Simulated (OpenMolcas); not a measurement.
**Run report: TiH$_{9}$O$_{6}$, single-point calculation (part 1 of 4)**

- system: TiH$_{9}$O$_{6}$ (fac-Ti(OH)3(H2O)3), multiplicity 2
- method: NEVPT2/ANO-RCC-VDZP, DKH2 (OpenMolcas 26.06)

The geometry comes from this level: GFN2-xTB.

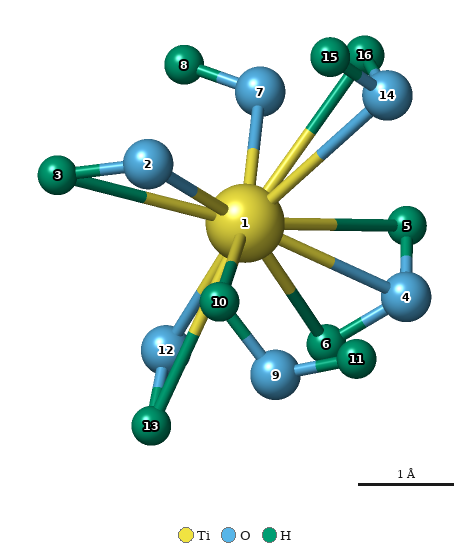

**Figure 1.** The input geometry (ball-and-stick view, seen at an oblique angle; atoms are numbered from 1 in the order of the input). Sticks mark near contacts. Bond lengths as drawn: H–O 0.96 to 1.00 Å, H–Ti 2.00 to 2.41 Å and O–Ti 1.81 to 2.21 Å.

Input:
```
&GATEWAY
  Coord
  16
  angstrom
  Ti       0.175720       0.212140       0.092780
  O       -0.310090       0.003810       1.838910
  H       -0.165640       0.764740       2.414770
  O        0.224050      -0.062690      -2.037710
  H        1.169570      -0.297430      -2.031520
  H        0.204900       0.902420      -1.784410
  O        1.982240      -0.279890      -0.055960
  H        2.634070       0.264710       0.398470
  O       -2.147970       0.354100       0.022190
  H       -1.741990       0.192650       0.917130
  H       -2.495700      -0.494700      -0.281800
  O        0.123460       1.948140      -0.399770
  H       -0.755660       2.348500      -0.371980
  O        0.095100      -2.000710       0.138600
  H       -0.042160      -2.083610       1.095160
  H        1.050110      -1.772170       0.045180
  Basis = ANO-RCC-VDZP
  Group = NoSym
  RICD

&SEWARD

&RASSCF
  FileOrb = $CurrDir/step2.RasOrb
  Spin = 2
  Nactel = 1 0 0
  Inactive = 39
  Ras2 = 5
  OrbListing = Few
  OrbAppear = Compact

&CASPT2
  SC-NEVPT2
```

Run as:
```bash
export MOLCAS_MEM=1860
pymolcas step8.input > step8.log
```

The program's output:
```
--- Start Module: gateway ---

                                              &GATEWAY

                       available to each process: 1.9 GB of memory, 1 thread

++    Symmetry information:
      ---------------------

                    Character Table for C1

                             E
                    a        1  x, y, xy, Rz, z, xz, Ry, yz, Rx, I
--

++    Basis set information:
      ----------------------

      Basis set label: TI.ANO-RCC...5S4P2D1F.

      Electronic valence basis set:
      ------------------
      Associated Effective Charge  22.000000 au
      Associated Actual Charge     22.000000 au
      Nuclear Model: Point charge

      Shell  nPrim  nBasis  Cartesian Spherical Contaminant
         s      21       5        X
         p      15       4        X
         d      10       2                 X
         f       6       1                 X

      Basis set label: O.ANO-RCC...3S2P1D.

      Electronic valence basis set:
      ------------------
      Associated Effective Charge   8.000000 au
      Associated Actual Charge      8.000000 au
      Nuclear Model: Point charge

      Shell  nPrim  nBasis  Cartesian Spherical Contaminant
         s      14       3        X
         p       9       2        X
         d       4       1                 X

      Basis set label: H.ANO-RCC...2S1P.

      Electronic valence basis set:
      ------------------
      Associated Effective Charge   1.000000 au
      Associated Actual Charge      1.000000 au
      Nuclear Model: Point charge

      Shell  nPrim  nBasis  Cartesian Spherical Contaminant
         s       8       2        X
         p       4       1        X

      Basis set label: O.ANO-RCC...3S2P1D.

      Electronic valence basis set:
      ------------------
      Associated Effective Charge   8.000000 au
      Associated Actual Charge      8.000000 au
      Nuclear Model: Point charge

      Shell  nPrim  nBasis  Cartesian Spherical Contaminant
         s      14       3        X
         p       9       2        X
         d       4       1                 X

      Basis set label: H.ANO-RCC...2S1P.

      Electronic valence basis set:
      ------------------
      Associated Effective Charge   1.000000 au
      Associated Actual Charge      1.000000 au
      Nuclear Model: Point charge

      Shell  nPrim  nBasis  Cartesian Spherical Contaminant
         s       8       2        X
         p       4       1        X

      Basis set label: O.ANO-RCC...3S2P1D.

      Electronic valence basis set:
      ------------------
      Associated Effective Charge   8.000000 au
      Associated Actual Charge      8.000000 au
      Nuclear Model: Point charge

      Shell  nPrim  nBasis  Cartesian Spherical Contaminant
         s      14       3        X
         p       9       2        X
         d       4       1                 X

      Basis set label: H.ANO-RCC...2S1P.

      Electronic valence basis set:
      ------------------
      Associated Effective Charge   1.000000 au
      Associated Actual Charge      1.000000 au
      Nuclear Model: Point charge

      Shell  nPrim  nBasis  Cartesian Spherical Contaminant
         s       8       2        X
         p       4       1        X

      Basis set label: O.ANO-RCC...3S2P1D.

      Electronic valence basis set:
      ------------------
      Associated Effective Charge   8.000000 au
      Associated Actual Charge      8.000000 au
      Nuclear Model: Point charge

      Shell  nPrim  nBasis  Cartesian Spherical Contaminant
         s      14       3        X
         p       9       2        X
         d       4       1                 X

      Basis set label: H.ANO-RCC...2S1P.

      Electronic valence basis set:
      ------------------
      Associated Effective Charge   1.000000 au
      Associated Actual Charge      1.000000 au
      Nuclear Model: Point charge

      Shell  nPrim  nBasis  Cartesian Spherical Contaminant
         s       8       2        X
         p       4       1        X

      Basis set label: O.ANO-RCC...3S2P1D.

      Electronic valence basis set:
      ------------------
      Associated Effective Charge   8.000000 au
      Associated Actual Charge      8.000000 au
      Nuclear Model: Point charge

      Shell  nPrim  nBasis  Cartesian Spherical Contaminant
         s      14       3        X
         p       9       2        X
         d       4       1                 X

      Basis set label: H.ANO-RCC...2S1P.

      Electronic valence basis set:
      ------------------
      Associated Effective Charge   1.000000 au
      Associated Actual Charge      1.000000 au
      Nuclear Model: Point charge

      Shell  nPrim  nBasis  Cartesian Spherical Contaminant
         s       8       2        X
         p       4       1        X

      Basis set label: O.ANO-RCC...3S2P1D.

      Electronic valence basis set:
      ------------------
      Associated Effective Charge   8.000000 au
      Associated Actual Charge      8.000000 au
      Nuclear Model: Point charge

      Shell  nPrim  nBasis  Cartesian Spherical Contaminant
         s      14       3        X
         p       9       2        X
         d       4       1                 X

      Basis set label: H.ANO-RCC...2S1P.

      Electronic valence basis set:
      ------------------
      Associated Effective Charge   1.000000 au
      Associated Actual Charge      1.000000 au
      Nuclear Model: Point charge

      Shell  nPrim  nBasis  Cartesian Spherical Contaminant
         s       8       2        X
         p       4       1        X
--

++    Molecular structure info:
      -------------------------

                    ************************************************
                    **** Cartesian Coordinates / bohr, angstrom ****
                    ************************************************

     Center  Label                x              y              z                     x              y              z
        1      TI1              0.332063       0.400887       0.175329              0.175720       0.212140       0.092780
        2      O2              -0.585985       0.007200       3.475036             -0.310090       0.003810       1.838910
        3      H3              -0.313014       1.445149       4.563254             -0.165640       0.764740       2.414770
        4      O4               0.423393      -0.118467      -3.850714              0.224050      -0.062690      -2.037710
        5      H5               2.210167      -0.562061      -3.839016              1.169570      -0.297430      -2.031520
        6      H6               0.387205       1.705327      -3.372046              0.204900       0.902420      -1.784410
        7      O7               3.745891      -0.528915      -0.105749              1.982240      -0.279890      -0.055960
        8      H8               4.977671       0.500229       0.752999              2.634070       0.264710       0.398470
        9      O9              -4.059075       0.669152       0.041933             -2.147970       0.354100       0.022190
       10      H10             -3.291884       0.364056       1.733125             -1.741990       0.192650       0.917130
       11      H11             -4.716189      -0.934848      -0.532525             -2.495700      -0.494700      -0.281800
       12      O12              0.233306       3.681451      -0.755456              0.123460       1.948140      -0.399770
       13      H13             -1.427990       4.438022      -0.702940             -0.755660       2.348500      -0.371980
       14      O14              0.179713      -3.780794       0.261916              0.095100      -2.000710       0.138600
       15      H15             -0.079671      -3.937452       2.069552             -0.042160      -2.083610       1.095160
       16      H16              1.984420      -3.348916       0.085378              1.050110      -1.772170       0.045180

                    *************************************************
                    **** InterNuclear Distances / bohr, angstrom ****
                    *************************************************

     Atom centers         bohr        angstrom
    8 H8        7 O7      1.820404        0.963316
    3 H3        2 O2      1.823850        0.965140
   11 H11       9 O9      1.826093        0.966327
   13 H13      12 O12     1.826215        0.966391
   15 H15      14 O14     1.832859        0.969907
    5 H5        4 O4      1.841052        0.974243
   16 H16      14 O14     1.864042        0.986409
   10 H10       9 O9      1.881966        0.995893
    6 H6        4 O4      1.885910        0.997980
   16 H16      15 H15     2.922977        1.546773
    6 H6        5 H5      2.946574        1.559260
   11 H11      10 H10     2.974721        1.574154
   10 H10       2 O2      3.237822        1.713382
   12 O12       6 H6      3.282575        1.737064
   16 H16       7 O7      3.330422        1.762383
   12 O12       1 TI1     3.411483        1.805279
    2 O2        1 TI1     3.447589        1.824386
    7 O7        1 TI1     3.549332        1.878226
    6 H6        1 TI1     3.780010        2.000295
   10 H10       1 TI1     3.944753        2.087473
    7 O7        5 H5      4.036933        2.136253
    4 O4        1 TI1     4.060430        2.148687
   16 H16       1 TI1     4.098707        2.168942
   14 O14       1 TI1     4.185351        2.214792
   15 H15       2 O2      4.218059        2.232101
   13 H13       6 H6      4.229265        2.238031
   10 H10       3 H3      4.248772        2.248353
    9 O9        1 TI1     4.401347        2.329092
   13 H13       1 TI1     4.490836        2.376448
    5 H5        1 TI1     4.535362        2.400010
    3 H3        1 TI1     4.556369        2.411126
   13 H13       9 O9      4.656374        2.464047
    8 H8        1 TI1     4.682440        2.477841
   15 H15       1 TI1     4.751715        2.514499
   16 H16       5 H5      4.818547        2.549865
   14 O14       7 O7      4.840198        2.561322
   12 O12       4 O4      4.904705        2.595458
   16 H16       8 H8      4.921503        2.604347
    9 O9        2 O2      4.928157        2.607868
    7 O7        4 O4      5.023168        2.658146
   14 O14       2 O2      5.025866        2.659574
   13 H13      10 H10     5.099579        2.698581
    7 O7        6 H6      5.190501        2.746695
   11 H11       1 TI1     5.269734        2.788623
   12 O12       9 O9      5.304178        2.806850
   16 H16       4 O4      5.325920        2.818356
   15 H15      10 H10     5.379077        2.846485
   16 H16       2 O2      5.418513        2.867354
   12 O12      10 H10     5.442895        2.880256
    8 H8        5 H5      5.465725        2.892337
   14 O14       4 O4      5.512327        2.916998
   12 O12       7 O7      5.521554        2.921881
   15 H15       7 O7      5.566415        2.945620
   14 O14       5 H5      5.594697        2.960586
   14 O14      10 H10     5.603233        2.965103
   12 O12       5 H5      5.605687        2.966402
    7 O7        2 O2      5.645759        2.987607
   12 O12       2 O2      5.662899        2.996677
--

            Nuclear Potential Energy            597.86845558 au

--- Stop Module: gateway /rc=_RC_ALL_IS_WELL_ ---
--- Module gateway spent 3 seconds ---

--- Start Module: seward ---

                                              &SEWARD

                       available to each process: 1.9 GB of memory, 1 thread

               SEWARD will generate:
                  Multipole Moment integrals up to order  2
                  Kinetic Energy integrals
                  Nuclear Attraction integrals (point charge)
                  One-Electron Hamiltonian integrals
                  Velocity integrals
                  Relativistic Douglas-Kroll-Hess integrals:
                    - Parametrization         : EXP
                    - DKH order of Hamiltonian: 2
                    - DKH order of Properties : 0
                         - multipole moment operators
                         - electric potential operators
                         - contact operators
                  Orbital angular momentum around (  0.0957   0.1161  -0.0376 )
                  Velocity quadrupole around (  0.0957   0.1161  -0.0376 )
                  Atomic mean-field integrals
                  RI decomposed two-electron repulsion integrals stored Cholesky style
                   - acCD auxiliary basis
                   - CD Threshold:   1.00E-04

                   Integrals are discarded if absolute value <: 1.00E-14
                   Integral cutoff threshold is set to       <: 1.00E-16

            Nuclear Potential Energy            597.86845558 au

      Basis set specifications :
      Symmetry species         a
      Basis functions          163

--- Stop Module: seward /rc=_RC_ALL_IS_WELL_ ---
--- Module seward spent 11 seconds ---

--- Start Module: rasscf ---

                                              &RASSCF

                       available to each process: 1.9 GB of memory, 1 thread

      Header of the ONEINT file:
      --------------------------

      OrdInt status: non-squared

      Cartesian coordinates in angstrom:
      -----------------------------------------------------
      No.  Label        X            Y            Z
      -----------------------------------------------------
       1   TI1        0.17572000   0.21214000   0.09278000
       2   O2        -0.31009000   0.00381000   1.83891000
       3   H3        -0.16564000   0.76474000   2.41477000
       4   O4         0.22405000  -0.06269000  -2.03771000
       5   H5         1.16957000  -0.29743000  -2.03152000
       6   H6         0.20490000   0.90242000  -1.78441000
       7   O7         1.98224000  -0.27989000  -0.05596000
       8   H8         2.63407000   0.26471000   0.39847000
       9   O9        -2.14797000   0.35410000   0.02219000
      10   H10       -1.74199000   0.19265000   0.91713000
      11   H11       -2.49570000  -0.49470000  -0.28180000
      12   O12        0.12346000   1.94814000  -0.39977000
      13   H13       -0.75566000   2.34850000  -0.37198000
      14   O14        0.09510000  -2.00071000   0.13860000
      15   H15       -0.04216000  -2.08361000   1.09516000
      16   H16        1.05011000  -1.77217000   0.04518000
      -----------------------------------------------------
      Nuclear repulsion energy =  597.86845558

++    Wave function specifications:
      -----------------------------

      Number of closed shell electrons          78
      Number of electrons in active shells       1
      Max number of holes in RAS1 space          0
      Max nr of electrons in RAS3 space          0
      Number of inactive orbitals               39
      Number of active orbitals                  5
      Number of secondary orbitals             119
      Spin quantum number                      0.5
      State symmetry                             1
--

++    Orbital specifications:
      -----------------------

      Symmetry species                           1
                                                 a
      Frozen orbitals                            0
      Inactive orbitals                         39
      Active orbitals                            5
      RAS1 orbitals                              0
      RAS2 orbitals                              5
      RAS3 orbitals                              0
      Secondary orbitals                       119
      Deleted orbitals                           0
      Number of basis functions                163
--

++    CI expansion specifications:
      ----------------------------

      Number of CSFs                             5
      Number of determinants                     5
      Number of root(s) required                 1
      Root chosen for geometry opt.              1
      CI root used                               1

      highest root included in the CI            1
      max. size of the explicit Hamiltonian      5
--

++    Optimization specifications:
      ----------------------------

      RASSCF algorithm: LK RI/DF
      Maximum number of macro iterations       200
      Maximum number of SX iterations          100
      Threshold for RASSCF energy            1.000E-08
      Threshold for max MO rotation          1.000E-01
      Threshold for max BLB element          1.000E-04
      Level shift parameter                  5.000E-01
      Make Quasi-Newton update
--

      The MO-coefficients are taken from the file:
      step2.RasOrb
      Title: RASSCF average (pseudo-natural) orbitals

      Total molecular charge    0.00

      ************************************************************************************************************************
      *                                            Wave function control section                                             *
      ************************************************************************************************************************

                                         RASSCF iterations: Energy and convergence statistics
                                         ----------------------------------------------------
```

Time and hardware: the OpenMolcas run behind this (16 atoms in its input) took 40 s of wall time on one thread of Arm Neoverse V2. The host was shared with other jobs.
